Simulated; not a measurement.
**Geometry relaxation, with input and output: Ba8CaHf7O24 (charge −1) (part 1 of 3)**

- system: Ba8CaHf7O24 (defect cell, 40 atoms in the cell, total charge −1)
- method: DFT, PBEsol, PAW, plane waves

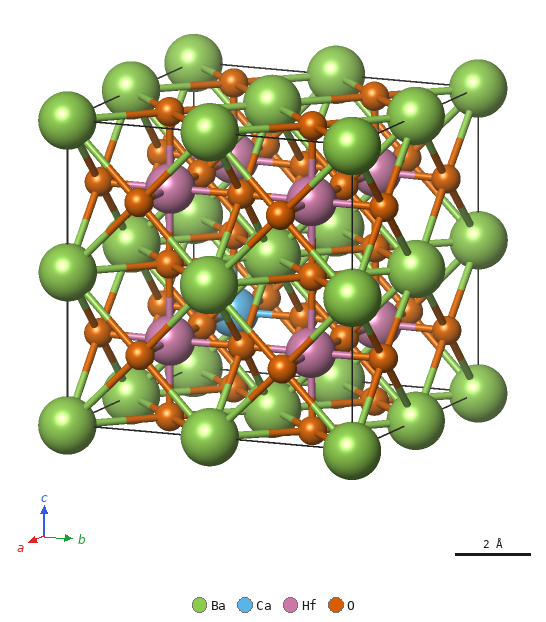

Figure 1. The structure as given in the input (ball-and-stick view of the cell of the calculation, seen slightly off an axis).

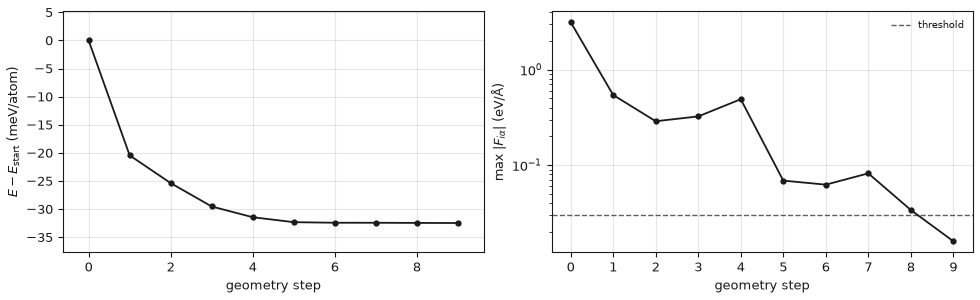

Figure 2. Progress of the relaxation, step by step (the first geometry is step 0 here and step 1 in the log).

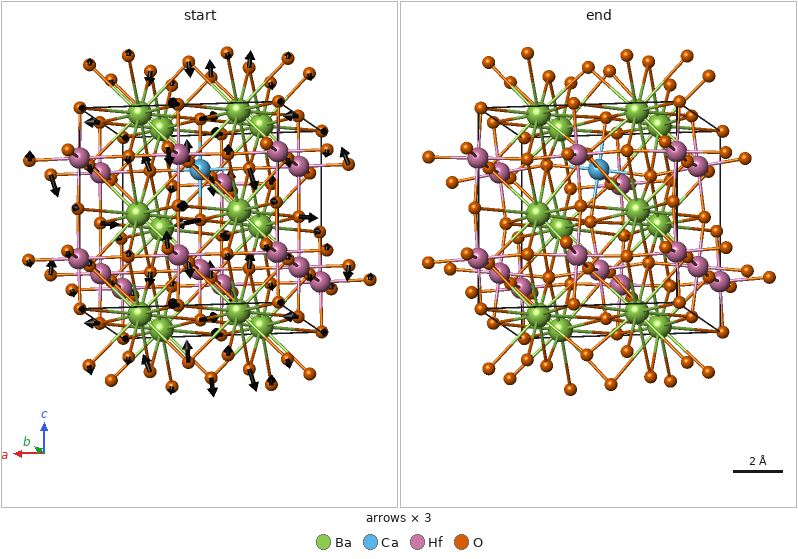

Figure 3. Before (left) and after (right) the relaxation, at one scale (ball-and-stick view of the cell of the calculation (origin shifted), with bonded neighbours outside it, seen at an oblique angle). The black arrows give the displacements, magnified 3 times. The energy falls by 32.5 meV per atom in 9 geometry steps. Largest force component: 3.1 eV/Å at the start, 0.016 eV/Å at the end. The atom that moves furthest is O17 (0.41 Å). By element the largest moves are O 0.41 Å, Hf 0.05 Å, Ba 0.05 Å, Ca 0.02 Å. The cell doesn't change. Among the contacts that change: Ba7–O17 3.005 → 2.587 Å, Ba1–O17 2.922 → 3.307 Å, Ba8–O18 2.928 → 3.305 Å, Ba2–O18 2.961 → 2.589 Å. Among the angles that change: Ca9–O17–Hf10 179.0° → 159.4°, Ca9–O18–Hf10 179.0° → 159.6°, Ca9–O25–Hf13 177.8° → 161.8°. (Atoms are counted from 1 in the order of the input.)

The input and output of the run follow.

**Input file**
```yaml
crystal:
  lattice:
    - [8.315187, 0.000000, 0.000000]
    - [0.000000, 8.315187, 0.000000]
    - [0.000000, 0.000000, 8.315187]
  atoms:
    - { symbol: Ba, position: [0.000419, 0.999726, 0.996998] }
    - { symbol: Ba, position: [0.994742, 0.998666, 0.498065] }
    - { symbol: Ba, position: [0.998416, 0.499209, 0.999853] }
    - { symbol: Ba, position: [0.002180, 0.498229, 0.499415] }
    - { symbol: Ba, position: [0.497647, 0.000660, 0.000905] }
    - { symbol: Ba, position: [0.497055, 0.001938, 0.498636] }
    - { symbol: Ba, position: [0.507313, 0.500817, 0.000352] }
    - { symbol: Ba, position: [0.499004, 0.496061, 0.501578] }
    - { symbol: Ca, position: [0.248274, 0.250310, 0.248987], spin: 0.143 }
    - { symbol: Hf, position: [0.250389, 0.251271, 0.752143] }
    - { symbol: Hf, position: [0.246839, 0.752004, 0.251795] }
    - { symbol: Hf, position: [0.247601, 0.751200, 0.750284] }
    - { symbol: Hf, position: [0.751538, 0.250280, 0.249770] }
    - { symbol: Hf, position: [0.749400, 0.250327, 0.747729] }
    - { symbol: Hf, position: [0.748845, 0.743799, 0.250593] }
    - { symbol: Hf, position: [0.751627, 0.747817, 0.748754] }
    - { symbol: O, position: [0.247261, 0.249881, 0.999047], spin: 0.143 }
    - { symbol: O, position: [0.247528, 0.249532, 0.501222], spin: 0.143 }
    - { symbol: O, position: [0.250954, 0.746155, 0.997777] }
    - { symbol: O, position: [0.251048, 0.748635, 0.500800] }
    - { symbol: O, position: [0.751534, 0.248188, 0.999675] }
    - { symbol: O, position: [0.754796, 0.248715, 0.500932] }
    - { symbol: O, position: [0.754886, 0.751852, 0.996633] }
    - { symbol: O, position: [0.745078, 0.747108, 0.499869] }
    - { symbol: O, position: [0.999837, 0.254708, 0.247555], spin: 0.143 }
    - { symbol: O, position: [0.001103, 0.251680, 0.749366] }
    - { symbol: O, position: [0.997872, 0.753693, 0.244848] }
    - { symbol: O, position: [0.003745, 0.750218, 0.749535] }
    - { symbol: O, position: [0.500612, 0.250568, 0.251529], spin: 0.143 }
    - { symbol: O, position: [0.498957, 0.247643, 0.748530] }
    - { symbol: O, position: [0.499038, 0.750369, 0.250890] }
    - { symbol: O, position: [0.500759, 0.750249, 0.751198] }
    - { symbol: O, position: [0.247635, 0.998817, 0.249772], spin: 0.143 }
    - { symbol: O, position: [0.248656, 0.996872, 0.746989] }
    - { symbol: O, position: [0.253229, 0.499342, 0.252946], spin: 0.143 }
    - { symbol: O, position: [0.251218, 0.500215, 0.749252] }
    - { symbol: O, position: [0.750786, 0.999300, 0.253402] }
    - { symbol: O, position: [0.752108, 0.001816, 0.749218] }
    - { symbol: O, position: [0.752986, 0.504575, 0.253606] }
    - { symbol: O, position: [0.750796, 0.501625, 0.750494] }
  symmetry: { detect: false }
kpoints:
  mp_grid: { grid: [1, 1, 1], shift: [0.25, 0.25, 0.25] }
hamiltonian:
  xc: pbesol
total_charge: -1
magnetization:
  spin_polarized: true
scf:
  occupations: { method: fermi_dirac, width: 0.01 }
relax:
  f_tol: 0.03
  max_steps: 80
  escape_saddle: false
  adjacent_minimum: "off"
output:
  forces: true
  eigenvalues: true
  populations: true
  charged_corrections: { epsilon: 35 }
```

Command:
```bash
dft run in.yaml --threads 8 --pin off --max-ram 15200MiB --runs-dir r --events-out ev --progress --plain
```

**What the program printed**
```
Pseudopotentials: kind: paw
Functional definition: PBEsol
  exchange = pbesol_x
  correlation = pbesol_c
Crystal: 40 atoms, lattice volume = 574.931 Å³
Basis set: ecut = 420 eV, 11123 PW (Γ), exchange–correlation on 120×120×120 points (8 copies of the dense FFT grid, shifted against one another)
Bands: 251, of which v1, the nominal top of the filled ones, is band 209 counted from 1 (208 counted from 0)
Symmetry: 1 space group operations
k-points: 1
Non-local potential: Ba, projectors of the file, l = 0: 3, l = 1: 2, l = 2: 2, l = 3: 2
Non-local potential: Ca, projectors of the file, l = 0: 3, l = 1: 2, l = 2: 2
Non-local potential: Hf, projectors of the file, l = 0: 3, l = 1: 2, l = 2: 2, l = 3: 3
Non-local potential: O, projectors of the file, l = 0: 2, l = 1: 2, l = 2: 1
PAW form: soft (Blöchl's): semilocal exchange-correlation on the pseudo side does not see the compensation charge
PAW frozen core: Ba, regenerated for the run's functional, and the local potential with it (the file was generated under x = pbe(κ = 0.804, μ = 0.2195149727645171), c = pbe(β = 0.06672455060314922))
PAW frozen core: Ca, regenerated for the run's functional, and the local potential with it (the file was generated under x = pbe(κ = 0.804, μ = 0.2195149727645171), c = pbe(β = 0.06672455060314922))
PAW frozen core: Hf, regenerated for the run's functional, and the local potential with it (the file was generated under x = pbe(κ = 0.804, μ = 0.2195149727645171), c = pbe(β = 0.06672455060314922))
PAW frozen core: O, regenerated for the run's functional, and the local potential with it (the file was generated under x = pbe(κ = 0.804, μ = 0.2195149727645171), c = pbe(β = 0.06672455060314922))
PAW one-centre angular grid: Ba, 194 points (default); XC on 64 Gauss nodes
PAW one-centre angular grid: Ca, 110 points (default); XC on 64 Gauss nodes
PAW one-centre angular grid: Hf, 590 points (default); XC on 64 Gauss nodes
PAW one-centre angular grid: O, 110 points (default); XC on 64 Gauss nodes
Initial density: superposition of atomic densities (chi_scale 0.1, normalization cell, long waves kept (reshape's long-wave potential 0.11 eV rms))
Starting moments: Σ|m| = 1.001 μB on 7 of 40 sites
Initial wavefunctions: pseudopotential atomic-orbital guess
Functional: x = pbesol(κ = 0.804, μ = 0.12345679012345678), c = pbesol(β = 0.046)
SCF iter   1: F=—  HF=-171402.381369 eV  |F-HF|=—  |Δ(HF+E_count)|=         —  Δρ=4.85e-2 (↑4.75e-2 ↓4.85e-2)  dr2=4.30e1  dr2_m=4.95e-2  M=1.000 μB ∫|m|=1.058 μB  β_m=0.30  ethr=3.10e-3  ⟨swp⟩=6.0  Hψ=1864  notcnv=0  defer=36
Mixer restart at iter 1: flushing history
preconditioner: auto → Kerker (q_TF=auto, 2.586 Å⁻¹)  [metal: Δε(μ)=0.010 eV  Ē_g=14.709 eV  σ=0.010 eV  W_gap=0.25  n_scr=170 (ndim 8)  ℏωp=29.3 eV  f_vac=0.000  D(μ)=47.99/eV (n_scr^D=586)]
spin=Collinear: Kerker preconditioning applied to the charge; magnetization (m = ρ↑ − ρ↓) channel mixes plain (no charge-response kernel on spin).
SCF iter   2: F=—  HF=-171392.430080 eV  |F-HF|=—  |Δ(HF+E_count)|=    9.95e0  Δρ=2.33e-2 (↑2.26e-2 ↓2.33e-2)  dr2=1.04e1  dr2_m=3.58e-2  M=1.000 μB ∫|m|=1.066 μB  β_m=0.41  ethr=3.10e-3  ⟨swp⟩=2.0  Hψ=886  notcnv=0  defer=72
SCF iter   3: F=—  HF=-171393.551785 eV  |F-HF|=—  |Δ(HF+E_count)|=    1.12e0  Δρ=9.74e-3 (↑9.74e-3 ↓9.72e-3)  dr2=2.33e0  dr2_m=1.03e-2  M=1.000 μB ∫|m|=1.080 μB  β_m=0.66  ethr=2.49e-3  ⟨swp⟩=2.0  Hψ=734  notcnv=0  defer=72
SCF iter   4: F=—  HF=-171396.858739 eV  |F-HF|=—  |Δ(HF+E_count)|=         —  Δρ=4.77e-3 (↑4.08e-3 ↓4.77e-3)  dr2=9.13e-1  dr2_m=1.24e-2  M=1.000 μB ∫|m|=1.098 μB  β_m=0.66  ethr=5.59e-4  ⟨swp⟩=2.0  Hψ=1008  notcnv=0  defer=72
Mixer restart at iter 4: flushing history
SCF iter   5: F=—  HF=-171396.807514 eV  |F-HF|=—  |Δ(HF+E_count)|=   5.12e-2  Δρ=2.75e-3 (↑2.45e-3 ↓2.75e-3)  dr2=5.37e-1  dr2_m=2.45e-3  M=1.000 μB ∫|m|=1.107 μB  β_m=0.78  ethr=2.19e-4  ⟨swp⟩=2.0  Hψ=756  notcnv=0  defer=72
SCF iter   6: F=—  HF=-171396.755794 eV  |F-HF|=—  |Δ(HF+E_count)|=   5.17e-2  Δρ=1.99e-3 (↑1.84e-3 ↓1.99e-3)  dr2=2.75e-1  dr2_m=9.92e-4  M=1.000 μB ∫|m|=1.117 μB  β_m=0.77  ethr=1.29e-4  ⟨swp⟩=2.0  Hψ=932  notcnv=0  defer=72
SCF iter   7: F=—  HF=-171396.684452 eV  |F-HF|=—  |Δ(HF+E_count)|=         —  Δρ=2.43e-3 (↑7.96e-4 ↓2.43e-3)  dr2=5.28e-2  dr2_m=9.07e-3  M=1.000 μB ∫|m|=1.138 μB  β_m=0.77  ethr=6.60e-5  ⟨swp⟩=3.0  Hψ=844  notcnv=0  defer=72
Mixer restart at iter 7: flushing history
SCF iter   8: F=—  HF=-171396.696098 eV  |F-HF|=—  |Δ(HF+E_count)|=   1.16e-2  Δρ=1.28e-3 (↑5.78e-4 ↓1.28e-3)  dr2=2.54e-2  dr2_m=2.88e-3  M=1.000 μB ∫|m|=1.132 μB  β_m=0.88  ethr=1.27e-5  ⟨swp⟩=2.0  Hψ=701  notcnv=0  defer=72
SCF iter   9: F=—  HF=-171396.693633 eV  |F-HF|=—  |Δ(HF+E_count)|=   2.46e-3  Δρ=5.04e-4 (↑3.39e-4 ↓5.04e-4)  dr2=7.12e-3  dr2_m=2.66e-4  M=1.000 μB ∫|m|=1.120 μB  β_m=0.88  ethr=6.10e-6  ⟨swp⟩=2.0  Hψ=926  notcnv=0  defer=72
SCF iter  10: F=—  HF=-171396.694095 eV  |F-HF|=—  |Δ(HF+E_count)|=   4.63e-4  Δρ=4.21e-4 (↑2.19e-4 ↓4.21e-4)  dr2=4.49e-3  dr2_m=2.54e-4  M=1.000 μB ∫|m|=1.118 μB  β_m=0.94  ethr=1.71e-6  ⟨swp⟩=2.0  Hψ=920  notcnv=0  defer=72
SCF iter  11: F=—  HF=-171396.693716 eV  |F-HF|=—  |Δ(HF+E_count)|=   3.79e-4  Δρ=2.45e-4 (↑1.85e-4 ↓2.45e-4)  dr2=2.31e-3  dr2_m=6.27e-5  M=1.000 μB ∫|m|=1.119 μB  β_m=0.97  ethr=1.08e-6  ⟨swp⟩=2.5  Hψ=787  notcnv=0  defer=72
SCF iter  12: F=—  HF=-171396.693244 eV  |F-HF|=—  |Δ(HF+E_count)|=   4.72e-4  Δρ=2.06e-4 (↑1.47e-4 ↓2.06e-4)  dr2=7.31e-4  dr2_m=3.38e-5  M=1.000 μB ∫|m|=1.119 μB  β_m=0.78  ethr=5.53e-7  ⟨swp⟩=2.0  Hψ=928  notcnv=0  defer=72
SCF iter  13: F=—  HF=-171396.693176 eV  |F-HF|=—  |Δ(HF+E_count)|=   6.87e-5  Δρ=1.92e-4 (↑5.66e-5 ↓1.92e-4)  dr2=2.85e-4  dr2_m=5.95e-5  M=1.000 μB ∫|m|=1.119 μB  β_m=0.89  ethr=1.75e-7  ⟨swp⟩=2.0  Hψ=920  notcnv=0  defer=72
SCF iter  14: F=—  HF=-171396.693198 eV  |F-HF|=—  |Δ(HF+E_count)|=   2.28e-5  Δρ=1.05e-4 (↑5.26e-5 ↓1.05e-4)  dr2=1.46e-4  dr2_m=1.98e-5  M=1.000 μB ∫|m|=1.119 μB  β_m=0.94  ethr=6.85e-8  ⟨swp⟩=2.0  Hψ=920  notcnv=0  defer=72
SCF iter  15: F=—  HF=-171396.693148 eV  |F-HF|=—  |Δ(HF+E_count)|=   5.05e-5  Δρ=5.04e-5 (↑3.92e-5 ↓5.04e-5)  dr2=4.39e-5  dr2_m=1.44e-6  M=1.000 μB ∫|m|=1.119 μB  β_m=0.88  ethr=3.49e-8  ⟨swp⟩=2.0  Hψ=920  notcnv=0  defer=72
SCF iter  16: F=—  HF=-171396.693154 eV  |F-HF|=—  |Δ(HF+E_count)|=   6.39e-6  Δρ=3.70e-5 (↑1.31e-5 ↓3.70e-5)  dr2=7.09e-6  dr2_m=2.01e-6  M=1.000 μB ∫|m|=1.119 μB  β_m=0.94  ethr=1.05e-8  ⟨swp⟩=2.0  Hψ=920  notcnv=0  defer=72
SCF iter  17: F=—  HF=-171396.693158 eV  |F-HF|=—  |Δ(HF+E_count)|=   3.40e-6  Δρ=2.18e-5 (↑1.08e-5 ↓2.18e-5)  dr2=3.17e-6  dr2_m=6.49e-7  M=1.000 μB ∫|m|=1.119 μB  β_m=0.97  ethr=1.70e-9  ⟨swp⟩=2.0  Hψ=914  notcnv=0  defer=72
SCF iter  18: F=—  HF=-171396.693158 eV  |F-HF|=—  |Δ(HF+E_count)|=   1.57e-7  Δρ=1.70e-5 (↑7.16e-6 ↓1.70e-5)  dr2=2.41e-6  dr2_m=3.62e-7  M=1.000 μB ∫|m|=1.119 μB  β_m=0.98  ethr=7.61e-10  ⟨swp⟩=12.0  Hψ=3005  notcnv=0
SCF iter  19: F=—  HF=-171396.693158 eV  |F-HF|=—  |Δ(HF+E_count)|=   1.22e-7  Δρ=2.15e-5 (↑4.53e-6 ↓2.15e-5)  dr2=3.37e-6  dr2_m=5.46e-7  M=1.000 μB ∫|m|=1.119 μB  β_m=0.88  ethr=5.79e-10  ⟨swp⟩=4.0  Hψ=1275  notcnv=0
SCF iter  20: F=—  HF=-171396.693158 eV  |F-HF|=—  |Δ(HF+E_count)|=   1.86e-7  Δρ=1.17e-5 (↑2.53e-6 ↓1.17e-5)  dr2=8.76e-7  dr2_m=1.70e-7  M=1.000 μB ∫|m|=1.119 μB  β_m=0.77  ethr=5.79e-10  ⟨swp⟩=3.0  Hψ=1027  notcnv=0
relax step   1: F+E_penalty+E_count = -171396.69315720 eV  Δ(F+E_penalty+E_count) = +0.000e0 eV  max|allowed force component| = 3.141e0 eV/Å  Δτ_max = 0.0000 Å  (22 SCF iters, dr2 threshold 2.25e-5 eV, accepted)
Initial density: handed on by an earlier stage of this run
Starting moments: Σ|m| = 1.001 μB on 7 of 40 sites; this step starts from the density that it was given
Initial wavefunctions: those handed on with the density
preconditioner: auto → Kerker (q_TF=auto, 2.586 Å⁻¹)  [metal: Δε(μ)=0.003 eV  Ē_g=16.610 eV  σ=0.010 eV  W_gap=0.07  n_scr=170 (ndim 8)  ℏωp=31.0 eV  f_vac=0.006  D(μ)=49.78/eV (n_scr^D=618)]
spin=Collinear: Kerker preconditioning applied to the charge; magnetization (m = ρ↑ − ρ↓) channel mixes plain (no charge-response kernel on spin).
Mixer restart at iter 7: flushing history
relax step   2: F+E_penalty+E_count = -171397.51073551 eV  Δ(F+E_penalty+E_count) = -8.176e-1 eV  max|allowed force component| = 5.429e-1 eV/Å  Δτ_max = 0.1945 Å  (18 SCF iters, dr2 threshold 1.00e-4 eV, accepted)
preconditioner: auto → Resta (q_TF=auto, 2.586 Å⁻¹)  ε∞=4.5  [insulator: Δε(μ)=0.047 eV  Ē_g=16.622 eV  σ=0.010 eV  W_gap=0.82  n_scr=170 (ndim 8)  ℏωp=31.0 eV  f_vac=0.004  D(μ)=16.20/eV (n_scr^D=92)  ε∞_Penn≈4.5]
spin=Collinear: Resta preconditioning applied to the charge; magnetization (m = ρ↑ − ρ↓) channel mixes plain (no charge-response kernel on spin).
relax step   3: F+E_penalty+E_count = -171397.70816108 eV  Δ(F+E_penalty+E_count) = -1.974e-1 eV  max|allowed force component| = 2.885e-1 eV/Å  Δτ_max = 0.1445 Å  (11 SCF iters, dr2 threshold 1.84e-5 eV, accepted)
preconditioner: auto → Resta (q_TF=auto, 2.586 Å⁻¹)  ε∞=4.5  [insulator: Δε(μ)=0.089 eV  Ē_g=16.616 eV  σ=0.010 eV  W_gap=0.98  n_scr=170 (ndim 8)  ℏωp=31.0 eV  f_vac=0.003  D(μ)=2.32/eV (n_scr^D=6)  ε∞_Penn≈4.5]
spin=Collinear: Resta preconditioning applied to the charge; magnetization (m = ρ↑ − ρ↓) channel mixes plain (no charge-response kernel on spin).
relax step   4: F+E_penalty+E_count = -171397.87440003 eV  Δ(F+E_penalty+E_count) = -1.662e-1 eV  max|allowed force component| = 3.241e-1 eV/Å  Δτ_max = 0.2000 Å  (11 SCF iters, dr2 threshold 5.20e-6 eV, accepted)
preconditioner: auto → Resta (q_TF=auto, 2.586 Å⁻¹)  ε∞=4.5  [insulator: Δε(μ)=0.027 eV  Ē_g=16.639 eV  σ=0.010 eV  W_gap=0.58  n_scr=170 (ndim 8)  ℏωp=31.0 eV  f_vac=0.002  D(μ)=33.52/eV (n_scr^D=340)  ε∞_Penn≈4.5]
spin=Collinear: Resta preconditioning applied to the charge; magnetization (m = ρ↑ − ρ↓) channel mixes plain (no charge-response kernel on spin).
relax step   5: F+E_penalty+E_count = -171397.95077129 eV  Δ(F+E_penalty+E_count) = -7.637e-2 eV  max|allowed force component| = 4.903e-1 eV/Å  Δτ_max = 0.2000 Å  (13 SCF iters, dr2 threshold 2.97e-5 eV, accepted)
preconditioner: auto → Resta (q_TF=auto, 2.586 Å⁻¹)  ε∞=4.5  [insulator: Δε(μ)=0.035 eV  Ē_g=16.648 eV  σ=0.010 eV  W_gap=0.71  n_scr=170 (ndim 8)  ℏωp=31.0 eV  f_vac=0.002  D(μ)=24.84/eV (n_scr^D=202)  ε∞_Penn≈4.5]
spin=Collinear: Resta preconditioning applied to the charge; magnetization (m = ρ↑ − ρ↓) channel mixes plain (no charge-response kernel on spin).
relax step   6: F+E_penalty+E_count = -171397.98596690 eV  Δ(F+E_penalty+E_count) = -3.520e-2 eV  max|allowed force component| = 6.896e-2 eV/Å  Δτ_max = 0.1511 Å  (9 SCF iters, dr2 threshold 1.00e-4 eV, accepted)
preconditioner: auto → Resta (q_TF=auto, 2.586 Å⁻¹)  ε∞=4.5  [insulator: Δε(μ)=0.051 eV  Ē_g=16.655 eV  σ=0.010 eV  W_gap=0.85  n_scr=170 (ndim 8)  ℏωp=31.0 eV  f_vac=0.003  D(μ)=13.62/eV (n_scr^D=80)  ε∞_Penn≈4.5]
spin=Collinear: Resta preconditioning applied to the charge; magnetization (m = ρ↑ − ρ↓) channel mixes plain (no charge-response kernel on spin).
relax step   7: F+E_penalty+E_count = -171397.99001699 eV  Δ(F+E_penalty+E_count) = -4.050e-3 eV  max|allowed force component| = 6.257e-2 eV/Å  Δτ_max = 0.0447 Å  (14 SCF iters, accepted)
preconditioner: auto → Resta (q_TF=auto, 2.586 Å⁻¹)  ε∞=4.5  [insulator: Δε(μ)=0.057 eV  Ē_g=16.652 eV  σ=0.010 eV  W_gap=0.89  n_scr=170 (ndim 8)  ℏωp=31.0 eV  f_vac=0.003  D(μ)=10.23/eV (n_scr^D=56)  ε∞_Penn≈4.5]
spin=Collinear: Resta preconditioning applied to the charge; magnetization (m = ρ↑ − ρ↓) channel mixes plain (no charge-response kernel on spin).
relax step   8: F+E_penalty+E_count = -171397.99020012 eV  Δ(F+E_penalty+E_count) = -1.831e-4 eV  max|allowed force component| = 8.214e-2 eV/Å  Δτ_max = 0.0431 Å  (12 SCF iters, accepted)
preconditioner: auto → Resta (q_TF=auto, 2.586 Å⁻¹)  ε∞=4.5  [insulator: Δε(μ)=0.037 eV  Ē_g=16.652 eV  σ=0.010 eV  W_gap=0.72  n_scr=170 (ndim 8)  ℏωp=31.0 eV  f_vac=0.003  D(μ)=23.85/eV (n_scr^D=202)  ε∞_Penn≈4.5]
spin=Collinear: Resta preconditioning applied to the charge; magnetization (m = ρ↑ − ρ↓) channel mixes plain (no charge-response kernel on spin).
SCF iter  10: F=-171397.991261 eV  HF=-171397.991261 eV  |F-HF|=4.22e-8  |Δ(HF+E_count)|=   2.27e-8  Δρ=2.14e-6 (↑1.03e-6 ↓2.14e-6)  dr2=5.13e-8  dr2_m=4.22e-9  M=1.000 μB ∫|m|=1.123 μB  ethr=1.08e-10  ⟨swp⟩=2.0  Hψ=1168  notcnv=0
SCF 9 converged in 10 iterations: F = -171397.991261 eV  dr2 = 5.13e-8
  greatest PAW one-centre occupation: 0.999 electrons in one spin orbital (limit 2), on the Hf atom at site 9 (counted from 0), in its partial waves of l = 3
relax step   9: F+E_penalty+E_count = -171397.99126052 eV  Δ(F+E_penalty+E_count) = -1.060e-3 eV  max|allowed force component| = 3.396e-2 eV/Å  Δτ_max = 0.0395 Å  (10 SCF iters, dr2 threshold 5.55e-6 eV, accepted)
```

Cost: a run of the calculation behind this (40 atoms in its input, 3 SCF iterations) needed 11 s of wall time on one NVIDIA GB200 GPU, with 8 threads of Arm Neoverse V2. The host was shared, and the program was a development build.
